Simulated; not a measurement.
A series of calculations on C3H11SbSi

Part 1: Relaxation

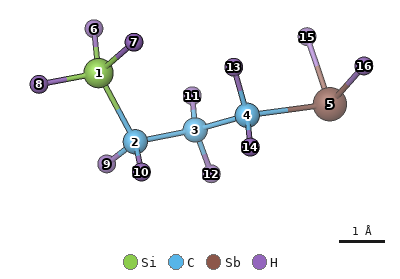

Starting structure of C₃H₁₁SbSi. Style: ball-and-stick. Shown at a tilt.

The run was meant to prepare an end point of a later path (torsion) calculation, from a guessed geometry; whether the relaxed structure still is that end point isn't judged here.

Computed with RKS B3LYP/def2-SVP.

The input:
```yaml
crystal:
  periodic: [false, false, false]
  atoms:
    - { symbol: Si, position_ang: [-1.8127, -1.0125, -0.8896] }
    - { symbol: C, position_ang: [-0.0436, -1.3795, -0.6909] }
    - { symbol: C, position_ang: [0.7861, -0.1302, -0.4499] }
    - { symbol: C, position_ang: [0.7093, 0.439, 0.9716] }
    - { symbol: Sb, position_ang: [1.9665, 2.1044, 1.2643] }
    - { symbol: H, position_ang: [-2.0183, 0.0588, -1.9593] }
    - { symbol: H, position_ang: [-2.3892, -0.4538, 0.364] }
    - { symbol: H, position_ang: [-2.5504, -2.17, -1.2883] }
    - { symbol: H, position_ang: [0.3061, -1.8444, -1.5866] }
    - { symbol: H, position_ang: [0.0822, -2.107, 0.1605] }
    - { symbol: H, position_ang: [0.5747, 0.6542, -1.1659] }
    - { symbol: H, position_ang: [1.9056, -0.405, -0.5473] }
    - { symbol: H, position_ang: [-0.4546, 0.8086, 1.1088] }
    - { symbol: H, position_ang: [0.8452, -0.3371, 1.7505] }
    - { symbol: H, position_ang: [0.9737, 3.1222, 0.2529] }
    - { symbol: H, position_ang: [1.0966, 2.6297, 2.7494] }
basis:
  gaussian: { orbitals: def2-SVP }
hamiltonian:
  xc: b3lyp
relax:
  f_tol: 0.015
  max_steps: 40
output:
  orbitals: {}
```

Command:
```bash
dft run input.yaml --threads 2 --pin off --max-ram 3072MiB --backend cpu --events-out ev --progress --plain --runs-dir out
```

What does the optimiser find from here?

The largest move after the best rigid fit is that of H15, 0.29 Å. By element the largest moves are H 0.29 Å, Sb 0.14 Å, C 0.11 Å, Si 0.10 Å. Near-neighbour distances that change, for instance: C4–H13 1.229 → 1.100 Å, C4–Sb5 2.107 → 2.218 Å, Si1–C2 1.818 → 1.899 Å, Sb5–H16 1.799 → 1.727 Å. Among the angles between lasting bonds that change: C4–C3–H12 102.4° → 109.4°, C3–C4–H13 105.2° → 112.1°, Sb5–C4–H14 112.5° → 105.8°. After 6 accepted moves (7 points after the start) the energy has fallen by 14.7 kcal/mol. Largest force component: 4.5 eV/Å at the start, 0.0088 eV/Å at the end. The line search rejected the trial step at point 6 of the run, counted from 0. The forces were under the threshold at step 4 (counted from 0), but the run went on from there.

History of the run:

```tsv
step	E − E(0), kcal/mol	largest force component, eV/Å	note
0	0.00	4.4773	
1	-11.94	1.0214	
2	-14.48	0.3220	
3	-14.72	0.0273	
4	-14.73	0.0075	
5	-14.74	0.0378	
6	-14.73	0.0229	rejected
7	-14.74	0.0088
```

Final geometry:

```xyz
16

Si   -1.9072   -1.0531   -0.8853
C    -0.0413   -1.3650   -0.7160
C     0.8558   -0.1435   -0.4247
C     0.6206    0.4979    0.9453
Sb    2.0266    2.1591    1.3749
H    -2.1630    0.0075   -1.9075
H    -2.5352   -0.6213    0.3992
H    -2.5791   -2.3119   -1.3272
H     0.2788   -1.8336   -1.6646
H     0.1071   -2.1383    0.0602
H     0.7101    0.6115   -1.2187
H     1.9120   -0.4590   -0.5057
H    -0.4007    0.8942    1.0460
H     0.7689   -0.2374    1.7539
H     1.1888    3.2779    0.3604
H     1.1350    2.6924    2.7540
```

After the run, drawn alike:

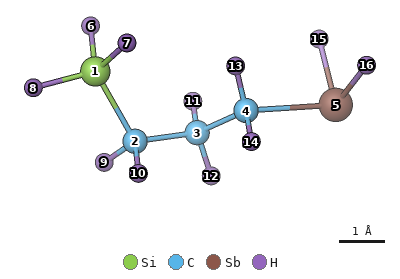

Part 2: Relaxation

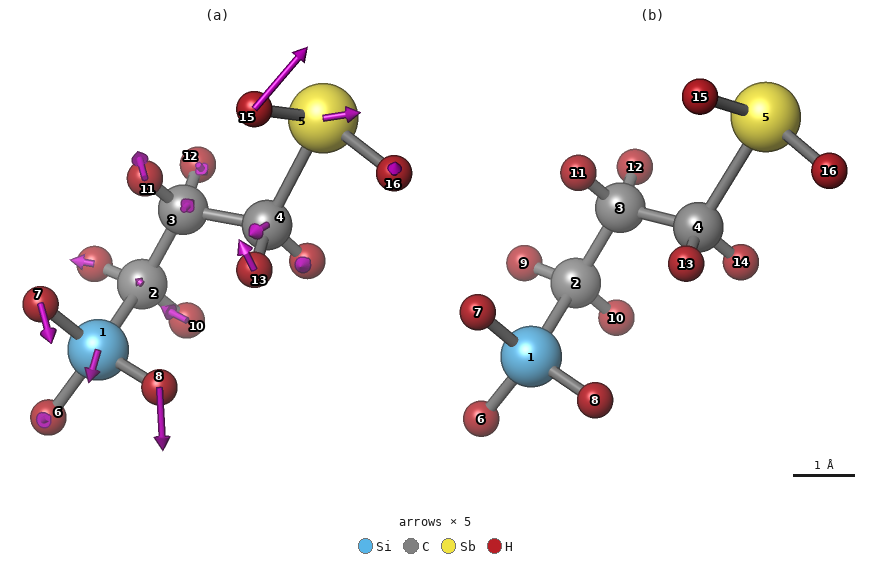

The structure of C₃H₁₁SbSi before (left) and after (right) a relaxation, at one scale. The purple arrows give the displacements, 5 times their true length.

Style: ball-and-stick. Shown from a free direction.

The run was meant to prepare an end point of a later path (torsion) calculation, from a guessed geometry; whether the relaxed structure still is that end point isn't judged here.

All numbers below come from RKS B3LYP/def2-SVP. Set-up: no spin polarisation; force threshold 0.015 eV/Å; at most 40 steps.

### What changed between the two?

After 8 geometry steps the energy has fallen by 61.5 kJ/mol. Largest force component: 4.1 eV/Å at the start, 0.014 eV/Å at the end. The forces were under the threshold at step 5 (counted from 0), but the run went on from there. The atom that moves furthest after the best rigid fit is H15 (0.27 Å). Largest moves by element: H 0.27 Å, Sb 0.13 Å, C 0.12 Å, Si 0.12 Å. Near-neighbour distances that change, for instance: C4–H13 1.229 → 1.100 Å, C4–Sb5 2.107 → 2.218 Å, Si1–C2 1.818 → 1.900 Å, Sb5–H16 1.799 → 1.727 Å. Bond angles that change, for instance: C4–C3–H12 102.4° → 109.4°, C3–C4–H13 105.2° → 112.1°, Sb5–C4–H14 112.5° → 105.7°.

Part 3: Path

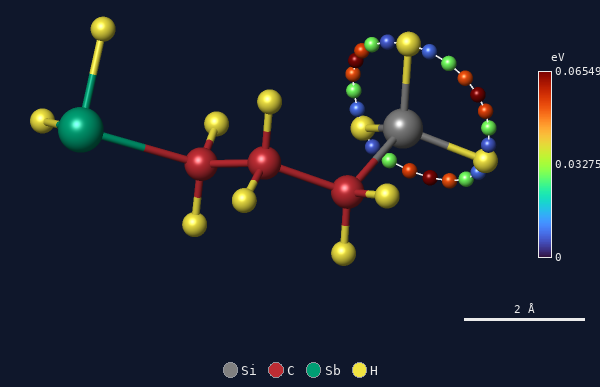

A search for the minimum-energy path of C₃H₁₁SbSi by the nudged elastic band. Images are numbered from 0 (start) to 8 (end). The start is drawn whole; smaller spheres mark the moving atoms (H) in the later images, joined by lines and coloured by the energy of the image relative to the start. A ball-and-stick model, seen from a free direction.

Level of theory: RKS B3LYP/def2-SVP. Set-up: 7 movable images; climbing image; force threshold 0.05 eV/Å; iteration limit 24; starting path by image-dependent pair potential.

What moves, how far, and at what cost in energy?

Answer. The motion is a rotation about the C–Si bond by about 120°. No bond forms or breaks between the ends. The barrier is about 0.065 eV in both directions, with image 4 at the top; the ends have the same energy. The band converged in 5 iterations. The largest component of the band force went from 0.94 to 0.044 eV/Å. The climbing image converged on the top of the path. Its vibrational analysis gives one imaginary mode (125i cm⁻¹), as a transition state must have.

Wall times: B3LYP/def2-SVP relaxation (2 runs, 16 atoms), 95 s to 1.8 min each; B3LYP/def2-SVP path search (16 atoms), 7.4 min; B3LYP/def2-SVP vibrational analysis, 12 min. They ran on 2 threads of Arm Neoverse N1. The times give a sense of scale, and aren't a controlled comparison. The hosts were shared, and the program was a development build.
